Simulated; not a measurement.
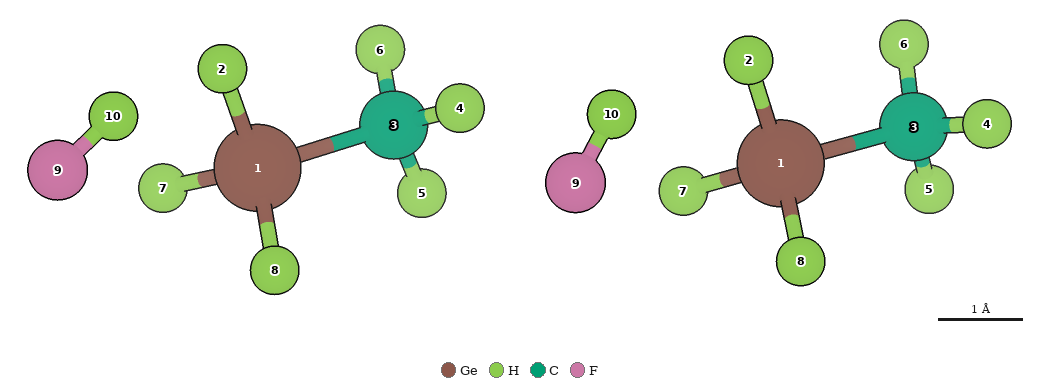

Two geometries of CH$_{7}$FGe, drawn at one scale. One is the start of a relaxation, the other its converged end. A ball-and-stick model, seen from a free direction.

All numbers below come from RKS LDA/def2-SVP. Set-up: no spin polarisation; force threshold 0.03 eV/Å; at most 50 steps.

Which geometry has the lower energy?

Answer. The left one is the relaxed one. The run was meant to prepare an end point of a later path (reaction) calculation, from a guessed geometry; whether the relaxed structure still is that end point isn't judged here. The atom that moves furthest after the best rigid fit is H10 (0.26 Å). Largest moves by element: H 0.26 Å, F 0.21 Å, Ge 0.11 Å, C 0.04 Å. Some distances before and after: F9–H10 0.933 → 0.947 Å, Ge1–H2 1.553 → 1.565 Å, Ge1–C3 1.944 → 1.936 Å. The energy falls by 0.96 kcal/mol in 7 accepted moves (10 points after the start). Largest force component: 0.43 eV/Å at the start, 0.018 eV/Å at the end. The line search rejected the trial steps at points 1, 4, 7 of the run, counted from 0. Cost: 12 s on 2 threads of Arm Neoverse V1, with other jobs on the host, peak memory 0.12 GiB.
